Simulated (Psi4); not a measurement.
CHI₃ (charge +1): single-point calculation

CHI₃ (iodoform), charge +1, multiplicity 2, computed with B3LYP/def2-SVP, UKS, core potentials def2 (Psi4 1.11).

The geometry is that of the parent species in another charge or spin state. The geometry comes from this level: PBE0-D4/def2-TZVP.

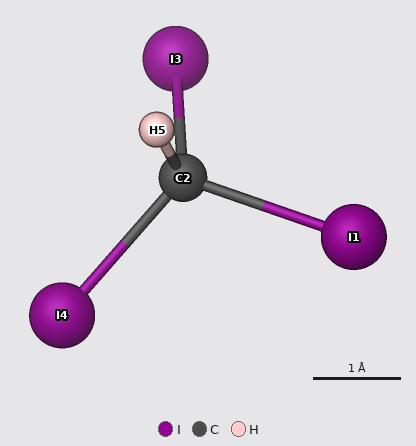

The structure as given in the input (ball-and-stick view, seen at a tilt; atoms are numbered from 1 in the order of the input).

### The input (job.py)
```python
import psi4

psi4.set_memory(1600000000)
psi4.set_num_threads(1)
psi4.core.set_output_file('chi3.out', False)

with open('chi3.xyz') as f:
    atoms = ''.join(f.readlines()[2:])
mol = psi4.geometry('1 2\n' + atoms + 'symmetry c1\nno_reorient\nno_com')

psi4.set_options({
    'basis': 'def2-SVP',
    'reference': 'uks',
    'puream': True,
    'e_convergence': 1e-09,
    'd_convergence': 1e-08,
    'scf_type': 'pk',
    'dft_radial_points': 99,
    'dft_spherical_points': 590,
    'maxiter': 100,
})

result, w = psi4.energy("B3LYP", return_wfn=True)
psi4.oeprop(w, "MULLIKEN_CHARGES", "WIBERG_LOWDIN_INDICES", "DIPOLE", title="B3LYP")
print(f'B3LYP energy: {result:.10f} Eh')
for k, v in sorted(psi4.core.scalar_variables().items()):
    print(f'{k:45s} {v:18.10f}')
```

### File chi3.xyz
```
5
CHI3
I     -0.690200     1.377780     1.420020
C      0.062300     0.080160    -0.090840
I      1.554280    -1.251560     0.639420
I     -1.484120    -0.923940    -1.155340
H      0.557720     0.717560    -0.813260
```

Run on 1 thread of Intel Xeon (Granite Rapids), 64 GiB of memory available, shared host.

Launched with:
```bash
python job.py
```

### Log
```
=> Loading Basis Set <=

    Name: DEF2-SVP
    Role: ORBITAL
    Keyword: BASIS

    !!!  WARNING: ECP capability is in beta. Please check occupations closely.  !!!

         ---------------------------------------------------------
                                   SCF
                              UKS Reference
                        1 Threads,   1525 MiB Core
         ---------------------------------------------------------

  ==> Geometry <==

    Molecular point group: c1
    Full point group: C1

    Geometry (in Angstrom), charge = 1, multiplicity = 2:

       Center              X                  Y                   Z               Mass
    ------------   -----------------  -----------------  -----------------  -----------------
         I           -0.690200000000     1.377780000000     1.420020000000   126.904471900000
         C            0.062300000000     0.080160000000    -0.090840000000    12.000000000000
         I            1.554280000000    -1.251560000000     0.639420000000   126.904471900000
         I           -1.484120000000    -0.923940000000    -1.155340000000   126.904471900000
         H            0.557720000000     0.717560000000    -0.813260000000     1.007825032230

  Running in c1 symmetry.

  Rotational constants: A =      0.01923  B =      0.01923  C =      0.01058 [cm^-1]
  Rotational constants: A =    576.61368  B =    576.59711  C =    317.05381 [MHz]
  Nuclear repulsion =  409.762913653154385

  Charge       = 1
  Multiplicity = 2
  Electrons    = 81
  Nalpha       = 41
  Nbeta        = 40

  ==> Algorithm <==

  SCF Algorithm Type is PK.
  DIIS enabled.
  MOM disabled.
  Fractional occupation disabled.
  Guess Type is SAD.
  Energy threshold   = 1.00e-09
  Density threshold  = 1.00e-08
  Integral threshold = 1.00e-12

  ==> Primary Basis <==

  Basis Set: DEF2-SVP
    Blend: DEF2-SVP
    Number of shells: 39
    Number of basis functions: 97
    Number of Cartesian functions: 104
    Spherical Harmonics?: true
    Max angular momentum: 2

  Core potential: DEF2-SVP
    Number of shells: 12
    Number of ECP primitives: 87
    Number of ECP core electrons: 84
    Max angular momentum: 3

  ==> DFT Potential <==

   => LibXC <=

    Version 7.1.2

   => Composite Functional: B3LYP <=

    B3LYP Hyb-GGA Exchange-Correlation Functional

    Deriv               =              1
    GGA                 =           TRUE
    Meta                =          FALSE

    Exchange Hybrid     =           TRUE
    MP2 Hybrid          =          FALSE

   => Exchange Functionals <=

    0.0800   Slater exchange
    0.7200         Becke 88

   => Exact (HF) Exchange <=

    0.2000               HF

   => Correlation Functionals <=

    0.1900   Vosko, Wilk & Nusair (VWN5_RPA)
    0.8100   Lee, Yang & Parr

   => LibXC Density Thresholds  <==

    XC_HYB_GGA_XC_B3LYP:  1.00E-15

   => Molecular Quadrature <=

    Radial Scheme          =       TREUTLER
    Pruning Scheme         =           NONE
    Nuclear Scheme         =       TREUTLER

    Blocking Scheme        =         OCTREE
    BS radius alpha        =              1
    Pruning alpha          =              1
    Radial Points          =             99
    Spherical Points       =            590
    Total Points           =         260577
    Total Blocks           =           1957
    Max Points             =            256
    Max Functions          =             93
    Weights Tolerance      =       1.00E-15

  ==> Integral Setup <==

  Using in-core PK algorithm.
   Calculation information:
      Number of atoms:                   5
      Number of AO shells:              39
      Number of primitives:             86
      Number of atomic orbitals:       104
      Number of basis functions:        97

      Integral cutoff                 1.00e-12
      Number of threads:                 1

  Performing in-core PK
  Using 22595762 doubles for integral storage.
  We computed 269135 shell quartets total.
  Whereas there are 304590 unique shell quartets.

  ==> DiskJK: Disk-Based J/K Matrices <==

    J tasked:                  Yes
    K tasked:                  Yes
    wK tasked:                  No
    Memory [MiB]:              675
    Schwarz Cutoff:          1E-12

  Cached 50.0% of DFT collocation blocks in 0.277 [GiB].

  Minimum eigenvalue in the overlap matrix is 1.1899750823E-02.
  Reciprocal condition number of the overlap matrix is 2.6433511627E-03.
    Using symmetric orthogonalization.

  ==> Pre-Iterations <==

  SCF Guess: Superposition of Atomic Densities via on-the-fly atomic UHF (no occupation information).

   -------------------------
    Irrep   Nso     Nmo
   -------------------------
     A         97      97
   -------------------------
    Total      97      97
   -------------------------

  ==> Iterations <==

                        Total Energy        Delta E     RMS |[F,P]|

   @UKS iter SAD:  -923.77318884533190   -9.23773e+02   0.00000e+00
   @UKS iter   1:  -931.51193448343702   -7.73875e+00   5.99627e-03 ADIIS/DIIS
   @UKS iter   2:  -931.51617948571277   -4.24500e-03   6.08934e-03 ADIIS/DIIS
   @UKS iter   3:  -931.64734323736036   -1.31164e-01   3.29227e-03 ADIIS/DIIS
   @UKS iter   4:  -931.70325798459658   -5.59147e-02   1.75207e-04 ADIIS/DIIS
   @UKS iter   5:  -931.70345537543108   -1.97391e-04   1.05454e-04 ADIIS/DIIS
   @UKS iter   6:  -931.70353402231308   -7.86469e-05   7.68829e-05 DIIS
   @UKS iter   7:  -931.70360467406022   -7.06517e-05   1.92495e-05 DIIS
   @UKS iter   8:  -931.70364591482019   -4.12408e-05   1.18189e-05 DIIS
   @UKS iter   9:  -931.70366466370081   -1.87489e-05   7.92561e-06 DIIS
   @UKS iter  10:  -931.70366752397524   -2.86027e-06   8.44468e-06 DIIS
   @UKS iter  11:  -931.70366842762269   -9.03647e-07   1.23485e-06 DIIS
   @UKS iter  12:  -931.70366845223612   -2.46134e-08   5.32902e-07 DIIS
   @UKS iter  13:  -931.70366845568515   -3.44903e-09   1.66493e-07 DIIS
   @UKS iter  14:  -931.70366845621834   -5.33191e-10   3.44434e-08 DIIS
   @UKS iter  15:  -931.70366845628484   -6.65068e-11   2.33878e-08 DIIS
   @UKS iter  16:  -931.70366845630213   -1.72804e-11   1.45809e-08 DIIS
   @UKS iter  17:  -931.70366845630804   -5.91172e-12   8.31155e-09 DIIS
  Energy and wave function converged.

  ==> Post-Iterations <==

   Electrons on quadrature grid:
      Nalpha   =   40.9999998646 ; deviation = -1.354e-07
      Nbeta    =   39.9999998601 ; deviation = -1.399e-07
      Ntotal   =   80.9999997248 ; deviation = -2.752e-07

   @Spin Contamination Metric:   1.846121471E-03
   @S^2 Expected:                7.500000000E-01
   @S^2 Observed:                7.518461215E-01
   @S   Expected:                5.000000000E-01
   @S   Observed:                5.000000000E-01

    Orbital Energies [Eh]
    ---------------------

    Alpha Occupied:

       1A    -10.498355     2A     -7.068419     3A     -7.068416
       4A     -7.068416     5A     -5.094612     6A     -5.094610
       7A     -5.094609     8A     -5.085476     9A     -5.085473
      10A     -5.085472    11A     -5.076262    12A     -5.076260
      13A     -5.076259    14A     -2.143816    15A     -2.143635
      16A     -2.143633    17A     -2.141942    18A     -2.141940
      19A     -2.141822    20A     -2.134455    21A     -2.134392
      22A     -2.134390    23A     -2.126395    24A     -2.126393
      25A     -2.126378    26A     -2.125347    27A     -2.125315
      28A     -2.125313    29A     -1.008480    30A     -0.914002
      31A     -0.914001    32A     -0.803611    33A     -0.641585
      34A     -0.598114    35A     -0.598114    36A     -0.493339
      37A     -0.493336    38A     -0.465109    39A     -0.461715
      40A     -0.461714    41A     -0.461304

    Alpha Virtual:

      42A     -0.287141    43A     -0.223047    44A     -0.223045
      45A     -0.093897    46A      0.032892    47A      0.074095
      48A      0.074096    49A      0.112217    50A      0.129542
      51A      0.129543    52A      0.167692    53A      0.167694
      54A      0.174949    55A      0.186451    56A      0.188038
      57A      0.188038    58A      0.193718    59A      0.195458
      60A      0.195459    61A      0.210613    62A      0.210613
      63A      0.230405    64A      0.241584    65A      0.266504
      66A      0.266506    67A      0.326876    68A      0.326878
      69A      0.407501    70A      0.408470    71A      0.463392
      72A      0.548131    73A      0.548135    74A      0.595559
      75A      0.595562    76A      0.668247    77A      0.791051
      78A      1.238715    79A      1.238723    80A      1.689002
      81A      1.721446    82A      1.721449    83A      1.914750
      84A      1.914751    85A      2.622703    86A     18.331770
      87A     18.370735    88A     18.370738    89A     18.389739
      90A     18.389740    91A     18.455012    92A     18.659343
      93A     18.659361    94A     18.724297    95A     55.466675
      96A     55.624204    97A     55.624206

    Beta Occupied:

       1A    -10.498781     2A     -7.066796     3A     -7.066794
       4A     -7.066793     5A     -5.093971     6A     -5.093969
       7A     -5.093968     8A     -5.081928     9A     -5.081925
      10A     -5.081924    11A     -5.075633    12A     -5.075631
      13A     -5.075630    14A     -2.142165    15A     -2.141961
      16A     -2.141960    17A     -2.139447    18A     -2.139445
      19A     -2.139287    20A     -2.133985    21A     -2.133923
      22A     -2.133921    23A     -2.123913    24A     -2.123911
      25A     -2.123869    26A     -2.123377    27A     -2.123327
      28A     -2.123326    29A     -1.004067    30A     -0.902611
      31A     -0.902611    32A     -0.797577    33A     -0.640283
      34A     -0.592891    35A     -0.592891    36A     -0.472687
      37A     -0.472686    38A     -0.461146    39A     -0.452285
      40A     -0.452284

    Beta Virtual:

      41A     -0.401313    42A     -0.284100    43A     -0.220145
      44A     -0.220144    45A     -0.093790    46A      0.036404
      47A      0.081900    48A      0.081901    49A      0.113586
      50A      0.135056    51A      0.135057    52A      0.173276
      53A      0.173278    54A      0.181021    55A      0.193486
      56A      0.193487    57A      0.195210    58A      0.198402
      59A      0.204215    60A      0.204216    61A      0.216512
      62A      0.216513    63A      0.243775    64A      0.246854
      65A      0.276498    66A      0.276500    67A      0.333310
      68A      0.333312    69A      0.411160    70A      0.418337
      71A      0.464460    72A      0.551716    73A      0.551720
      74A      0.598203    75A      0.598205    76A      0.669487
      77A      0.792683    78A      1.238961    79A      1.238969
      80A      1.688379    81A      1.720799    82A      1.720802
      83A      1.914033    84A      1.914034    85A      2.622196
      86A     18.332588    87A     18.375592    88A     18.375596
      89A     18.390671    90A     18.390672    91A     18.460036
      92A     18.660311    93A     18.660329    94A     18.725163
      95A     55.466299    96A     55.623824    97A     55.623825

    Final Occupation by Irrep:
              A
    DOCC [    40 ]
    SOCC [     1 ]
    NA   [    41 ]
    NB   [    40 ]

  @UKS Final Energy:  -931.70366845630804

   => Energetics <=

    Nuclear Repulsion Energy =            409.7629136531543850
    One-Electron Energy =               -2406.5804219468755036
    Two-Electron Energy =                1123.8230445214298925
    DFT Exchange-Correlation Energy =     -58.7092046840168820
    Empirical Dispersion Energy =           0.0000000000000000
    VV10 Nonlocal Energy =                  0.0000000000000000
    Total Energy =                       -931.7036684563081508

  UHF NO Occupations:
  HONO-2 :   39  A 1.9996843
  HONO-1 :   40  A 1.9996843
  HONO-0 :   41  A 1.0000000
  LUNO+0 :   42  A 0.0003157
  LUNO+1 :   43  A 0.0003157
  LUNO+2 :   44  A 0.0000732
  LUNO+3 :   45  A 0.0000732

Computation Completed

Properties will be evaluated at   0.000000,   0.000000,   0.000000 [a0]

Properties computed using the SCF density matrix

 Multipole Moments:

 ------------------------------------------------------------------------------------
     Multipole            Electronic (a.u.)      Nuclear  (a.u.)        Total (a.u.)
 ------------------------------------------------------------------------------------

 L = 1.  Multiply by 2.5417464519 to convert [e a0] to [Debye]
 Dipole X            :         27.2788344          -27.5323270           -0.2534926
 Dipole Y            :         35.0957362          -35.4219336           -0.3261974
 Dipole Z            :        -39.7760530           40.1457198            0.3696667
 Magnitude           :                                                    0.5543616

 ------------------------------------------------------------------------------------

	total time  =         16 seconds =       0.27 minutes

Properties will be evaluated at   0.000000,   0.000000,   0.000000 [a0]

Properties computed using the B3LYP density matrix

 Multipole Moments:

 ------------------------------------------------------------------------------------
     Multipole            Electronic (a.u.)      Nuclear  (a.u.)        Total (a.u.)
 ------------------------------------------------------------------------------------

 L = 1.  Multiply by 2.5417464519 to convert [e a0] to [Debye]
 Dipole X            :         27.2788344          -27.5323270           -0.2534926
 Dipole Y            :         35.0957362          -35.4219336           -0.3261974
 Dipole Z            :        -39.7760530           40.1457198            0.3696667
 Magnitude           :                                                    0.5543616

 ------------------------------------------------------------------------------------
  Mulliken Charges: (a.u.)
   Center  Symbol    Alpha    Beta     Spin     Total
       1     I    12.45280 12.10870  0.34410  0.43850
       2     C     3.24477  3.27748 -0.03271 -0.52225
       3     I    12.45280 12.10868  0.34412  0.43851
       4     I    12.45280 12.10869  0.34411  0.43850
       5     H     0.39682  0.39644  0.00038  0.20674

   Total alpha = 41.00000, Total beta = 40.00000, Total charge =  1.00000

  Wiberg Bond Indices using Orthogonal Lowdin Orbitals:

  Total Bond Index:
  Irrep: 1 Size: 5 x 5

                 1                   2                   3                   4                   5

    1     0.00000000000000     1.13378023566745     0.30955869570302     0.30955295571572     0.04556488796938
    2     1.13378023566745     0.00000000000000     1.13378043992066     1.13377459639962     0.98673249395300
    3     0.30955869570302     1.13378043992066     0.00000000000000     0.30956713813643     0.04556372033198
    4     0.30955295571572     1.13377459639962     0.30956713813643     0.00000000000000     0.04556541643229
    5     0.04556488796938     0.98673249395300     0.04556372033198     0.04556541643229     0.00000000000000

  Alpha Contribution:
  Irrep: 1 Size: 5 x 5

                 1                   2                   3                   4                   5

    1     0.00000000000000     0.56658705637106     0.05289688633663     0.05289637660997     0.02273720945099
    2     0.56658705637106     0.00000000000000     0.56658664022686     0.56658407869086     0.49301535425785
    3     0.05289688633663     0.56658664022686     0.00000000000000     0.05289682439489     0.02273661326798
    4     0.05289637660997     0.56658407869086     0.05289682439489     0.00000000000000     0.02273747224234
    5     0.02273720945099     0.49301535425785     0.02273661326798     0.02273747224234     0.00000000000000

  Beta Contribution:
  Irrep: 1 Size: 5 x 5

                 1                   2                   3                   4                   5

    1     0.00000000000000     0.56719317929639     0.25666180936639     0.25665657910575     0.02282767851839
    2     0.56719317929639     0.00000000000000     0.56719379969379     0.56719051770876     0.49371713969515
    3     0.25666180936639     0.56719379969379     0.00000000000000     0.25667031374154     0.02282710706401
    4     0.25665657910575     0.56719051770876     0.25667031374154     0.00000000000000     0.02282794418995
    5     0.02282767851839     0.49371713969515     0.02282710706401     0.02282794418995     0.00000000000000

  Atomic Valences:

 #  #
 Irrep: 1
      1:    1.798456775055572
      2:    4.388067765940734
      3:    1.798469994092092
      4:    1.798460106684063
      5:    1.123426518686655
```

### Standard output
```
B3LYP energy: -931.7036684563 Eh
CURRENT ENERGY                                   -931.7036684563
CURRENT REFERENCE ENERGY                         -931.7036684563
DD SOLVATION ENERGY                                 0.0000000000
DFT FUNCTIONAL TOTAL ENERGY                      -931.7036684563
DFT TOTAL ENERGY                                 -931.7036684563
DFT VV10 ENERGY                                     0.0000000000
DFT XC ENERGY                                     -58.7092046840
GRID ELECTRONS ALPHA                               40.9999998646
GRID ELECTRONS BETA                                39.9999998601
GRID ELECTRONS TOTAL                               80.9999997248
NUCLEAR REPULSION ENERGY                          409.7629136532
ONE-ELECTRON ENERGY                             -2406.5804219469
PCM POLARIZATION ENERGY                             0.0000000000
PE ENERGY                                           0.0000000000
SCF ITERATION ENERGY                             -931.7036684563
SCF ITERATIONS                                     17.0000000000
SCF TOTAL ENERGY                                 -931.7036684563
TWO-ELECTRON ENERGY                              1123.8230445214
XC GRID RADIAL POINTS                              99.0000000000
XC GRID SPHERICAL POINTS                          590.0000000000
XC GRID TOTAL POINTS                           260577.0000000000
```

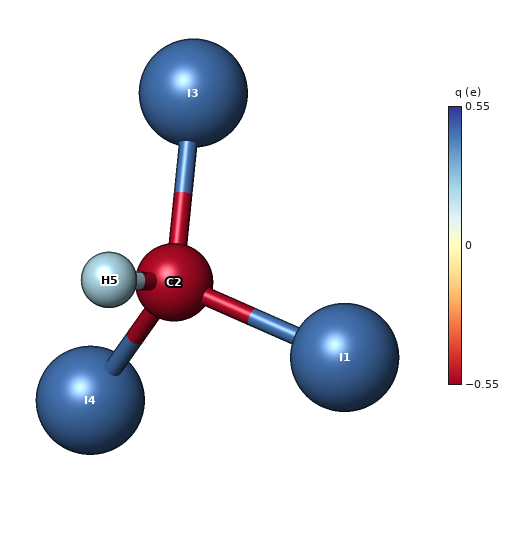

Mulliken charges, as the colour of each atom (ball-and-stick view, seen at a tilt; atoms are numbered from 1 in the order of the input). By element: I +0.44, C −0.52 and H +0.21 e.

### Results in brief

| quantity | value |
| --- | --- |
| outcome | converged |
| total energy | −931.703668 hartree |
| basis functions | 97 |
| ⟨S²⟩ | 0.752 |
| wall time | 17 s |
| peak memory | 0.68 GiB |
